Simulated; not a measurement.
C6H16Sn2 (cyclo-(Me2SnCH2)2) (charge +1, doublet)

Input

```
crystal:
  periodic: [false, false, false]
  atoms:
    - {symbol: Sn, position_ang: [1.232080, 0.352072, -0.834523]}
    - {symbol: C, position_ang: [1.456560, 2.430865, -1.407898]}
    - {symbol: C, position_ang: [2.571103, -1.278547, -1.333301]}
    - {symbol: C, position_ang: [0.848607, 0.281664, 1.365758]}
    - {symbol: Sn, position_ang: [-1.228798, -0.351520, 0.839661]}
    - {symbol: C, position_ang: [-2.570429, 1.279472, 1.329966]}
    - {symbol: C, position_ang: [-1.459408, -2.430949, 1.408390]}
    - {symbol: C, position_ang: [-0.846092, -0.282902, -1.362496]}
    - {symbol: H, position_ang: [2.406740, 2.805926, -0.983835]}
    - {symbol: H, position_ang: [0.602285, 3.004573, -1.003706]}
    - {symbol: H, position_ang: [1.468697, 2.486280, -2.512489]}
    - {symbol: H, position_ang: [2.590654, -1.387462, -2.433728]}
    - {symbol: H, position_ang: [2.193984, -2.204412, -0.861249]}
    - {symbol: H, position_ang: [3.576304, -1.031036, -0.943645]}
    - {symbol: H, position_ang: [1.436764, -0.481776, 1.909966]}
    - {symbol: H, position_ang: [0.914237, 1.262296, 1.874652]}
    - {symbol: H, position_ang: [-2.165368, 2.213692, 0.899320]}
    - {symbol: H, position_ang: [-3.562685, 1.054433, 0.896313]}
    - {symbol: H, position_ang: [-2.630324, 1.358579, 2.431590]}
    - {symbol: H, position_ang: [-1.451534, -2.490543, 2.512790]}
    - {symbol: H, position_ang: [-2.420250, -2.796825, 1.000599]}
    - {symbol: H, position_ang: [-0.617504, -3.009792, 0.985990]}
    - {symbol: H, position_ang: [-0.910999, -1.263921, -1.870802]}
    - {symbol: H, position_ang: [-1.434614, 0.479833, -1.907333]}
basis:
  gaussian: {orbitals: def2-TZVP, initial_orbitals: start.molden}
total_charge: 1
magnetization: {spin_polarized: true, initial_magnetization: 1}
hamiltonian: {xc: pbe0, dispersion: d4}
scf: {omitted_lower_state_checks: [starts]}
output: {orbitals: {seedname: orbitals}}
```

Command:

```sh
dft run in.yaml --threads 2 --pin off --events-out ev --progress --plain --max-ram 32768MiB --backend cuda --devices 0, --max-vram 18GiB
```

Geometry: PBE-D4/def2-SVP; core potentials replace the inner electrons of Sn.

The calculation used an electronic-structure code, UKS PBE0-D4/def2-TZVP.

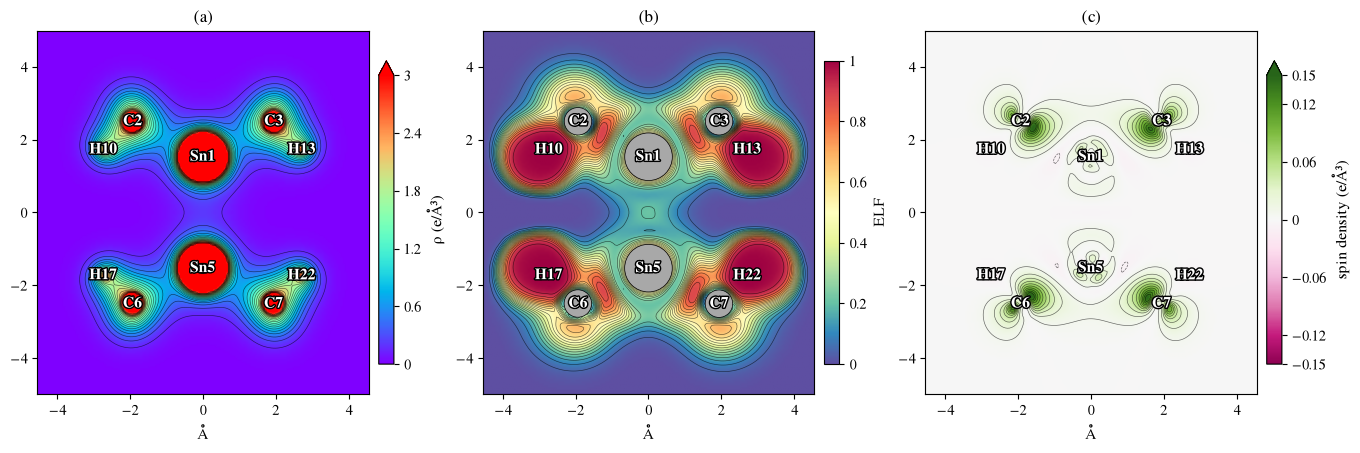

Figure 1. (a) electron density; (b) ELF; (c) spin density on the plane of atoms Sn5, C6 and H17. Grey discs cover the atomic cores in the ELF map.

**Interpret the plot.**

Atoms in the plane: Sn, C and H. C–Sn (2.17 Å): ρ at the midpoint is about 0.69 e/Å³; the ELF peaks at about 0.90 in the valence shell of C, 0.8 Å from its nucleus, and drops to about 0.20 between the two atoms. C–H (1.11 Å): ρ is about 1.9 e/Å³ halfway; the ELF climbs to about 1 towards the hydrogen, as it does in any bond to H; an ordinary covalent bond to hydrogen. The unpaired spin (1 electron) lies mostly on C4 (about 0.2) and C8 (about 0.2), in electrons by Hirshfeld's partition.

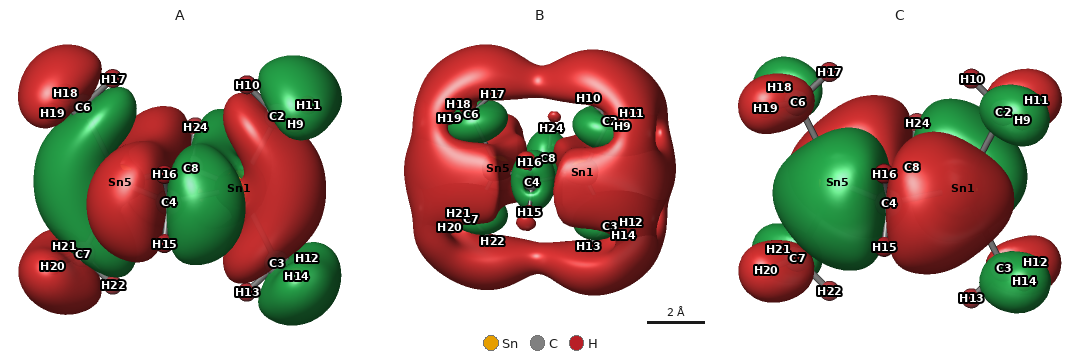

Figure 2. Three frontier orbitals at ±0.03 Å⁻³ᐟ² (green and red are the two phases), in no order.

**Order the three orbitals by energy and name them. All are α orbitals.**

C is the HOMO−1 (α) (−11.94 eV). By Hirshfeld shares it lies mainly on C4 (about 25 %), C8 (about 25 %), Sn1 (about 15 %) and Sn5 (about 15 %). A is the HOMO (α) (−10.94 eV). By Hirshfeld shares it lies mainly on C4 (about 20 %), C8 (about 20 %), Sn1 (about 10 %) and Sn5 (about 10 %). B is the LUMO (α) (−4.00 eV). By Hirshfeld shares it lies mainly on Sn1 (about 15 %), Sn5 (about 15 %), C2 (about 10 %), C3 (about 10 %), C6 (about 10 %) and C7 (about 10 %).

**What is the gap between the highest occupied and lowest empty α orbitals?**

6.94 eV between the orbital energies.

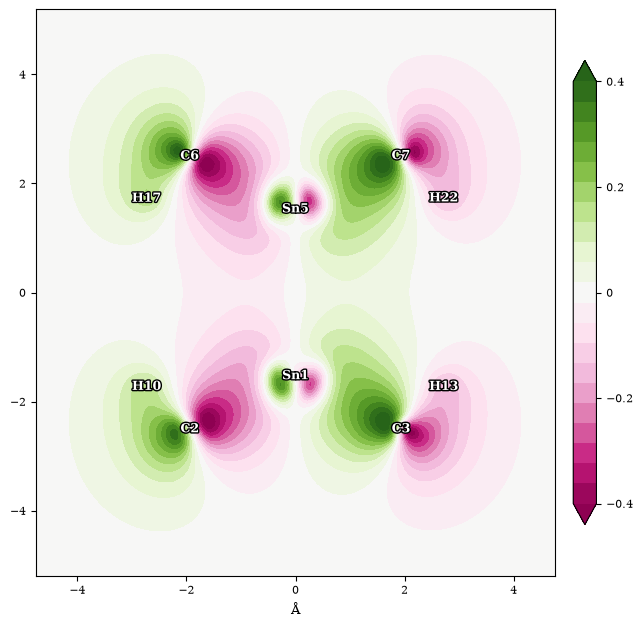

Figure 3. The HOMO−1 (β) on the plane of atoms C2, Sn1 and C3 (values in Å⁻³ᐟ²; the overall sign is arbitrary).

**Describe this orbital and give its energy.**

By Hirshfeld shares it lies mainly on Sn1 (about 15 %), Sn5 (about 15 %), C2 (about 15 %), C3 (about 15 %), C6 (about 15 %) and C7 (about 15 %). Its energy is −11.99 eV.

Run time: the PBE0-D4/def2-TZVP single point behind this (24 atoms in its input) took 5.5 s on one NVIDIA H100 GPU, with 2 threads of AMD EPYC 7R13. The host and GPU were shared, and the program was a development build.
